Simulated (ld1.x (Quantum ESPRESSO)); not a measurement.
# A PAW potential for aluminium, from input to tests

Aim: build the potential from the settings below, then test how well it stands in for the atom: other configurations, scattering, ghost states and the plane-wave cutoff that it needs.

Method: ld1.x (Quantum ESPRESSO) 7.5, PBE, scalar-relativistic.

## Step 1: The atom and the settings

Typed settings, in words:

* element: aluminium (Al, Z = 13)
* type: PAW
* frozen core: [He]
* valence charge: 11
* reference configuration: 2s2 2p6 3s2 3p0.5 (charge +0.5)
* partial waves: 2s (bound): rcut 0.90, rcutus 1.15 bohr; 3s (bound): rcut 0.90, rcutus 1.15 bohr; 2p (bound): rcut 0.90, rcutus 1.10 bohr; 3p (bound): rcut 0.90, rcutus 1.10 bohr; 3d channel at 0.3 Ry: rcut 0.80, rcutus 1.00 bohr
* local potential: all-electron potential smoothed inside 0.85 bohr (lloc = -1)
* core correction: a·sin(br)/r model core, default radius (core density twice the valence density)
* augmentation charge: BESSEL, radius 0.75 bohr

An earlier all-electron run gives the scale for the radii.

All-electron outer shells of the reference configuration (PBE, scalar-relativistic, ld1.x):

| shell | level (eV) | outermost node (bohr) | outermost maximum (bohr) |
| --- | --- | --- | --- |
| 1s | -1515.03 | – | 0.08 |
| 2s | -112.00 | 0.16 | 0.50 |
| 2p | -73.49 | – | 0.43 |
| 3s | -11.09 | 0.80 | 2.06 |
| 3p | -5.70 | 0.81 | 2.52 |
| 3d | -0.92 | – | 5.60 |

## Step 2: Generating the potential

File Al.in:

```
 &input
   title='Al', zed=13., rel=1, dft='PBE', iswitch=3,
   config='[Ne] 3s2 3p0.5 3d-2',
   nld=3, rlderiv=1.25, eminld=-10.0, emaxld=5.0, deld=0.04
 /
 &inputp
   pseudotype=3, lpaw=.true., tm=.true., lloc=-1, rcloc=0.85,
   nlcc=.true.,
   which_augfun='BESSEL', rmatch_augfun=0.75,
   file_pseudopw='Al.UPF', file_wfcaegen='ae.wfc', file_wfcncgen='nc.wfc', file_beta='beta', file_chi='chi', file_wfcusgen='us.wfc'
 /
5
2S  1  0   2.00   0.00  0.90  1.15  0.0
3S  2  0   2.00   0.00  0.90  1.15  0.0
2P  2  1   6.00   0.00  0.90  1.10  0.0
3P  3  1   0.50   0.00  0.90  1.10  0.0
3D  3  2  -2.00   0.30  0.80  1.00  0.0
 &test
   configts(1)='2s2 2p6 3s2 3p0.5'
 /
```

Run with:

```sh
$ ld1.x < Al.in > Al.out
```

Output in Al.out (without the banner and most projector matrices):

```text
     Program LD1 v.7.5

     !!!!!!!!!!!!!!!!!!! WARNING !!!!!!!!!!!!!!!!!!!!!!!
     Message from routine ld1_readin:
     US requires at least two energies per channel 3D
     !!!!!!!!!!!!!!!!!!!!!!!!!!!!!!!!!!!!!!!!!!!!!!!!!!!
     --------------------------- All-electron run ----------------------------

     Al
     scalar relativistic calculation

     atomic number is 13.00
     dft =PBE   lsd =0 sic =0 latt =0  beta=0.20 tr2=1.0E-14
     Exchange-correlation= PBE
                           (   1   4   3   4   0   0   0)
     mesh =1135 r(mesh) = 100.48924 a.u. xmin = -7.00 dx = 0.01250
     1 Ry =  13.60569312 eV, c = 137.03599908

     n l     nl                  e(Ry)          e(Ha)          e(eV)
     1 0     1S 1( 2.00)      -111.3530       -55.6765     -1515.0342
     2 0     2S 1( 2.00)        -8.2321        -4.1161      -112.0035
     2 1     2P 1( 6.00)        -5.4011        -2.7006       -73.4860
     3 0     3S 1( 2.00)        -0.8154        -0.4077       -11.0939
     3 1     3P 1( 0.50)        -0.4190        -0.2095        -5.7011

     final scf error:  7.1E-15 reached in  26 iterations

     Etot =    -485.217152 Ry,    -242.608576 Ha,   -6601.715673 eV

     Ekin =     486.114688 Ry,     243.057344 Ha,    6613.927266 eV
     Encl =   -1157.081677 Ry,    -578.540839 Ha,  -15742.898219 eV
     Eh   =     222.440053 Ry,     111.220026 Ha,    3026.451099 eV
     Exc  =     -36.690216 Ry,     -18.345108 Ha,    -499.195819 eV

     normalization and overlap integrals

     s(1S/1S) =  1.000000  <r> =   0.1202  <r2> =    0.0195  r(max) =   0.0779
     s(2S/2S) =  1.000000  <r> =   0.6260  <r2> =    0.4700  r(max) =   0.4954
     s(2P/2P) =  1.000000  <r> =   0.6033  <r2> =    0.4629  r(max) =   0.4264
     s(3S/3S) =  1.000000  <r> =   2.4608  <r2> =    7.0252  r(max) =   2.0597
     s(3P/3P) =  1.000000  <r> =   3.1340  <r2> =   11.6123  r(max) =   2.5157

     ------------------------ End of All-electron run ------------------------

     --------------------- Generating PAW atomic setup --------------------

      Generating local potential from pseudized AE potential:
      Matching radius rcloc =   0.8500

      Local pseudo, rcloc= 0.848 Estimated cut-off energy=    33.15 Ry

      Computing core charge for nlcc:

       r > 0.17 : true rho core
       r < 0.17 : rho core = a sin(br)/r    a=  59.04  b=  14.47

      Integrated core pseudo-charge :   1.13
      Wfc-us  2S rcutus= 1.145  Estimated cut-off energy=    40.82 Ry
      Wfc-us  3S rcutus= 1.145  Estimated cut-off energy=    85.95 Ry
      Wfc-us  2P rcutus= 1.089  Estimated cut-off energy=    69.70 Ry
      Wfc-us  3P rcutus= 1.089  Estimated cut-off energy=   134.11 Ry
      Wfc-us  3D rcutus= 1.010  Estimated cut-off energy=   101.78 Ry

     Required augmentation: BESSEL   radius:    0.750000
     Suggested rho cutoff for augmentation: 172.93 Ry

     Estimated PAW energy = -178.253131 Ryd

     The PAW screened D coefficients
    -0.04845     2.13204     0.00000     0.00000     0.00000
     2.13204     0.80514     0.00000     0.00000     0.00000
     0.00000     0.00000    -4.83514    -0.67409     0.00000
     0.00000     0.00000    -0.67409    -0.70280     0.00000
     0.00000     0.00000     0.00000     0.00000    -0.08494

     The PAW descreened D coefficients (US)
     2.84409    -0.83054     0.00000     0.00000     0.00000
    -0.83054    -1.58779     0.00000     0.00000     0.00000
     0.00000     0.00000     4.84690    -0.83181     0.00000
     0.00000     0.00000    -0.83181    -1.48871     0.00000
     0.00000     0.00000     0.00000     0.00000    -0.09829

     ------------------- End of pseudopotential generation -------------------

     [... the all-electron block is printed once more ...]


     Computing logarithmic derivative in   1.25712
     Computing logarithmic derivative in   1.25712
     Computing the partial wave expansion
     R is outside the sphere for l=    0 j= 0.00
     R is outside the sphere for l=    0 j= 0.00
     R is outside the sphere for l=    1 j= 0.00
     R is outside the sphere for l=    1 j= 0.00
     R is outside the sphere for l=    2 j= 0.00

     ---------------------- Testing the pseudopotential ----------------------

     Al
     scalar relativistic calculation

     atomic number is 13.00   valence charge is 11.00
     dft = SLA  PW   PBX  PBC   lsd =0 sic =0 latt =0  beta=0.20 tr2=1.0E-14
     mesh =1135 r(mesh) = 100.48924 xmin = -7.00 dx = 0.01250

     n l     nl             e AE (Ry)        e PS (Ry)    De AE-PS (Ry)
     1 0     2S   1( 2.00)       -8.23211       -8.23201       -0.00010
     2 1     2P   1( 6.00)       -5.40112       -5.40102       -0.00010
     2 0     3S   1( 2.00)       -0.81538       -0.81537       -0.00001
     3 1     3P   1( 0.50)       -0.41902       -0.41901       -0.00001

     eps = 2.5E-16  iter =  6

     Etot =    -485.217152 Ry,    -242.608576 Ha,   -6601.715673 eV
     Etotps =  -178.253110 Ry,     -89.126555 Ha,   -2425.257117 eV

     Ekin =     167.535152 Ry,      83.767576 Ha,    2279.431866 eV
     Encl =    -426.529422 Ry,    -213.264711 Ha,   -5803.228429 eV
     Ehrt =     117.431546 Ry,      58.715773 Ha,    1597.737578 eV
     Ecxc =     -36.690386 Ry,     -18.345193 Ha,    -499.198133 eV
     (Ecc =      -5.403379 Ry,      -2.701690 Ha,     -73.516718 eV)

     ---------------------- End of pseudopotential test ----------------------
```

Wall time 1.5 s (1 thread of Neoverse-V1, shared host). (Generation and the later configuration tests together.)

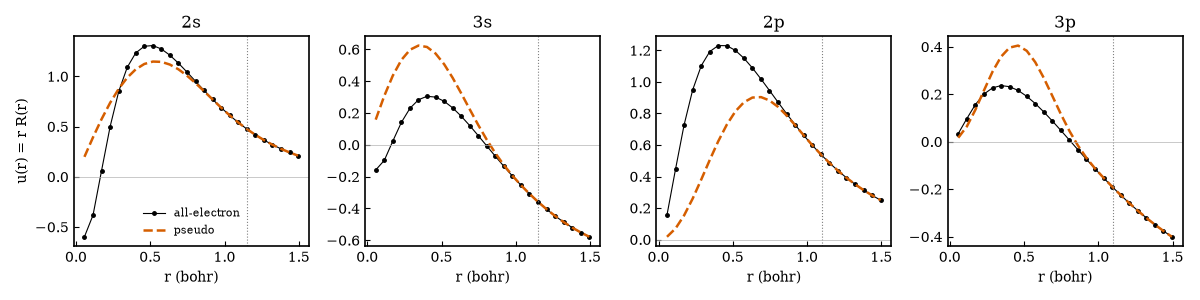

All-electron and pseudo partial waves (2s, 3s, 2p, 3p), with the matching radii dotted. The curves join 26 sampled radii.

## Step 3: Transferability test

File Al.test.in:

```
 &input
   title='Al', zed=13., rel=1, dft='PBE', iswitch=2,
   config='[Ne] 3s2 3p0.5 3d-2'
 /
 &test
   file_pseudo='Al.UPF', nconf=8,
   configts(1)='2s2 2p6 3s2 3p0.5',
   configts(2)='2s2 2p6 3s2 3p1',
   configts(3)='2s2 2p6 3s2 3p0',
   configts(4)='2s2 2p6 3s1 3p0',
   configts(5)='2s2 2p6 3s2 3p1.3',
   configts(6)='2s2 2p6 3s1 3p2',
   configts(7)='2s2 2p6 3s0 3p0',
   configts(8)='2s2 2p5 3s2 3p1'
 /
```

Run with:

```sh
$ ld1.x < Al.test.in > Al.test.out
```

Al.test.out, the pseudopotential blocks:

```text
     ---------------------- Testing the pseudopotential ----------------------

     Al
     scalar relativistic calculation

     atomic number is 13.00   valence charge is 11.00
     dft =SLA  PW   PBX  PBC   lsd =0 sic =0 latt =0  beta=0.20 tr2=1.0E-14
     mesh =1135 r(mesh) = 100.48924 xmin = -7.00 dx = 0.01250

     n l     nl             e AE (Ry)        e PS (Ry)    De AE-PS (Ry)
     1 0     2S   1( 2.00)       -8.23211       -8.23201       -0.00010
     2 1     2P   1( 6.00)       -5.40112       -5.40102       -0.00010
     2 0     3S   1( 2.00)       -0.81538       -0.81537       -0.00001
     3 1     3P   1( 0.50)       -0.41902       -0.41901       -0.00001

     eps = 2.5E-16  iter =  6

     Etot =    -485.217152 Ry,    -242.608576 Ha,   -6601.715673 eV
     Etotps =  -178.253110 Ry,     -89.126555 Ha,   -2425.257117 eV

     Ekin =     167.535152 Ry,      83.767576 Ha,    2279.431866 eV
     Encl =    -426.529422 Ry,    -213.264711 Ha,   -5803.228428 eV
     Ehrt =     117.431546 Ry,      58.715773 Ha,    1597.737578 eV
     Ecxc =     -36.690386 Ry,     -18.345193 Ha,    -499.198133 eV
     (Ecc =      -5.403379 Ry,      -2.701690 Ha,     -73.516718 eV)

     ---------------------- End of pseudopotential test ----------------------

     ---------------------- Testing the pseudopotential ----------------------

     Al
     [...]
     n l     nl             e AE (Ry)        e PS (Ry)    De AE-PS (Ry)
     1 0     2S   1( 2.00)       -7.94999       -7.94987       -0.00012
     2 1     2P   1( 6.00)       -5.11868       -5.11854       -0.00014
     2 0     3S   1( 2.00)       -0.56982       -0.56981       -0.00001
     3 1     3P   1( 1.00)       -0.19934       -0.19933       -0.00001

     eps = 2.2E-15  iter =  8

     Etot =    -485.370441 Ry,    -242.685221 Ha,   -6603.801276 eV
     Etotps =  -178.406402 Ry,     -89.203201 Ha,   -2427.342755 eV
     dEtot_ae =      -0.153289 Ry
     dEtot_ps =      -0.153292 Ry,   Delta E=       0.000003 Ry

     [...]
     ---------------------- End of pseudopotential test ----------------------

     ---------------------- Testing the pseudopotential ----------------------

     Al
     [...]
     n l     nl             e AE (Ry)        e PS (Ry)    De AE-PS (Ry)
     1 0     2S   1( 2.00)       -8.56277       -8.56274       -0.00003
     2 1     2P   1( 6.00)       -5.73230       -5.73229       -0.00001
     2 0     3S   1( 2.00)       -1.08854       -1.08852       -0.00001
     3 1     3P   1( 0.00)       -0.66543       -0.66541       -0.00002

     eps = 9.2E-15  iter = 10

     Etot =    -484.946999 Ry,    -242.473499 Ha,   -6598.040044 eV
     Etotps =  -177.982951 Ry,     -88.991476 Ha,   -2421.581417 eV
     dEtot_ae =       0.270154 Ry
     dEtot_ps =       0.270159 Ry,   Delta E=      -0.000005 Ry

     [...]
     ---------------------- End of pseudopotential test ----------------------

     ---------------------- Testing the pseudopotential ----------------------

     Al
     [...]
     n l     nl             e AE (Ry)        e PS (Ry)    De AE-PS (Ry)
     1 0     2S   1( 2.00)       -9.46422       -9.46439        0.00016
     2 1     2P   1( 6.00)       -6.63407       -6.63430        0.00023
     2 0     3S   1( 1.00)       -1.74543       -1.74544        0.00000
     3 1     3P   1( 0.00)       -1.26440       -1.26442        0.00002

     eps = 4.4E-15  iter =  9

     Etot =    -483.533964 Ry,    -241.766982 Ha,   -6578.814726 eV
     Etotps =  -176.569885 Ry,     -88.284943 Ha,   -2402.355676 eV
     dEtot_ae =       1.683189 Ry
     dEtot_ps =       1.683225 Ry,   Delta E=      -0.000036 Ry

     [...]
     ---------------------- End of pseudopotential test ----------------------

     ---------------------- Testing the pseudopotential ----------------------

     Al
     [...]
     n l     nl             e AE (Ry)        e PS (Ry)    De AE-PS (Ry)
     1 0     2S   1( 2.00)       -7.80868       -7.80856       -0.00013
     2 1     2P   1( 6.00)       -4.97726       -4.97712       -0.00014
     2 0     3S   1( 2.00)       -0.44077       -0.44077       -0.00001
     3 1     3P   1( 1.30)       -0.08482       -0.08482       -0.00000

     eps = 7.1E-15  iter = 10

     Etot =    -485.412675 Ry,    -242.706338 Ha,   -6604.375895 eV
     Etotps =  -178.448634 Ry,     -89.224317 Ha,   -2427.917351 eV
     dEtot_ae =      -0.195523 Ry
     dEtot_ps =      -0.195524 Ry,   Delta E=       0.000001 Ry

     [...]
     ---------------------- End of pseudopotential test ----------------------

     ---------------------- Testing the pseudopotential ----------------------

     Al
     [...]
     n l     nl             e AE (Ry)        e PS (Ry)    De AE-PS (Ry)
     1 0     2S   1( 2.00)       -8.08366       -8.08349       -0.00017
     2 1     2P   1( 6.00)       -5.25152       -5.25133       -0.00019
     2 0     3S   1( 1.00)       -0.63016       -0.63015       -0.00001
     3 1     3P   1( 2.00)       -0.24571       -0.24571       -0.00001

     eps = 9.4E-15  iter =  8

     Etot =    -484.992719 Ry,    -242.496359 Ha,   -6598.662099 eV
     Etotps =  -178.028673 Ry,     -89.014337 Ha,   -2422.203497 eV
     dEtot_ae =       0.224434 Ry
     dEtot_ps =       0.224437 Ry,   Delta E=      -0.000003 Ry

     [...]
     ---------------------- End of pseudopotential test ----------------------

     ---------------------- Testing the pseudopotential ----------------------

     Al
     [...]
     n l     nl             e AE (Ry)        e PS (Ry)    De AE-PS (Ry)
     1 0     2S   1( 2.00)      -10.48406      -10.48420        0.00014
     2 1     2P   1( 6.00)       -7.65394       -7.65412        0.00019
     2 0     3S   1( 0.00)       -2.40341       -2.40334       -0.00008
     3 1     3P   1( 0.00)       -1.85342       -1.85357        0.00015

     eps = 8.5E-17  iter =  9

     Etot =    -481.443415 Ry,    -240.721707 Ha,   -6550.371360 eV
     Etotps =  -174.479302 Ry,     -87.239651 Ha,   -2373.911846 eV
     dEtot_ae =       3.773737 Ry
     dEtot_ps =       3.773808 Ry,   Delta E=      -0.000070 Ry

     [...]
     ---------------------- End of pseudopotential test ----------------------

     ---------------------- Testing the pseudopotential ----------------------

     Al
     [...]
     n l     nl             e AE (Ry)        e PS (Ry)    De AE-PS (Ry)
     1 0     2S   1( 2.00)       -9.88722       -9.89024        0.00302
     2 1     2P   1( 5.00)       -7.11150       -7.11411        0.00261
     2 0     3S   1( 2.00)       -1.33962       -1.33904       -0.00058
     3 1     3P   1( 1.00)       -0.84792       -0.84880        0.00088

     eps = 2.0E-15  iter = 15

     Etot =    -479.283753 Ry,    -239.641876 Ha,   -6520.987656 eV
     Etotps =  -172.317424 Ry,     -86.158712 Ha,   -2344.497991 eV
     dEtot_ae =       5.933400 Ry
     dEtot_ps =       5.935686 Ry,   Delta E=      -0.002286 Ry

     [...]
     ---------------------- End of pseudopotential test ----------------------
```

The tests as a table, with energies relative to 2s2 2p6 3s2 3p0.5.

| valence configuration | charge | ΔE all-electron (eV) | error AE − PS (meV) |
| --- | --- | --- | --- |
| 2s2 2p6 3s2 3p1 | 0 | -2.086 | 0.0 |
| 2s2 2p6 3s2 3p0 | +1 | 3.676 | -0.1 |
| 2s2 2p6 3s1 3p0 | +2 | 22.901 | -0.5 |
| 2s2 2p6 3s2 3p1.3 | -0.3 | -2.660 | 0.0 |
| 2s2 2p6 3s1 3p2 | 0 | 3.054 | 0.0 |
| 2s2 2p6 3s0 3p0 | +3 | 51.344 | -1.0 |
| 2s2 2p5 3s2 3p1 | +1 | 80.728 | -31 |

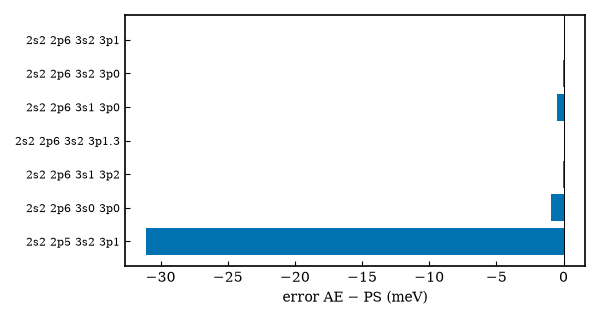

Error of the potential in each test configuration.

## Step 4: Logarithmic derivatives

Taken from the files of the generation run. The phase is arctan(r·u′/u) with u = r·R, unwrapped, with energies in Ry. A pole is an energy at which the radial function vanishes at the test radius. The pseudo phase is shifted by a multiple of π to meet the all-electron one at the reference energy. Levels narrower than the energy grid can be missing from the poles. Left out: s, where the overlap operator is not positive , so their phases aren't trusted. The last column is the largest difference on the grid between −1 and +1 Ry.

| channel | radius (bohr) | reference (Ry) | poles AE | poles PS | window around the reference with phases within 0.05 rad (Ry) | largest difference near zero (rad) |
| --- | --- | --- | --- | --- | --- | --- |
| p | 1.26 | -0.42 | -4.66 | -4.66 | below 4.7 | 0.000 |
| d | 1.26 | 0.30 | none | none | the whole range | 0.000 |

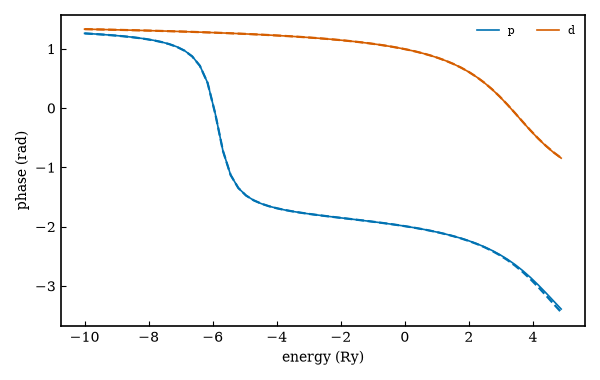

Phases by channel: all-electron solid, pseudo dashed.

## Step 5: Plane-wave convergence, by spherical Bessel functions

This step uses the generator's waves and projectors in a separate script. Basis: spherical Bessel functions vanishing at 20 bohr, q² up to the cutoff; potential fixed at the reference.

No cutoffs are read. The overlap operator is not positive in s (lowest eigenvalue -0.118), so the test is not defined there. The ghost test is not conclusive.

## Step 6: What came out

| quantity | value |
| --- | --- |
| cutoffs | not determined |
| bound ghosts | not determined |
| largest test error (AE − PS) | -31 meV, for 2s2 2p5 3s2 3p1 |
| largest phase difference near zero energy, channels read | 0.000 rad |
| lowest eigenvalue of the overlap (Bessel basis) | -0.118 (s) |

In words: The overlap operator is not positive definite in s, so a plane-wave run would break down once the basis is large enough. By total energies transferability is fair: the largest error is 31 meV on 80.7 eV, for 2s2 2p5 3s2 3p1. That test lies far up in energy; among those under 40 eV, nearer to bonding, the largest error is 0.5 meV. No cutoffs are read. Ghosts could not be judged. Near zero energy the phases of the channels with partial waves that could be evaluated agree within 0.001 rad. These are tests on the free atom; a crystal test is still owed.
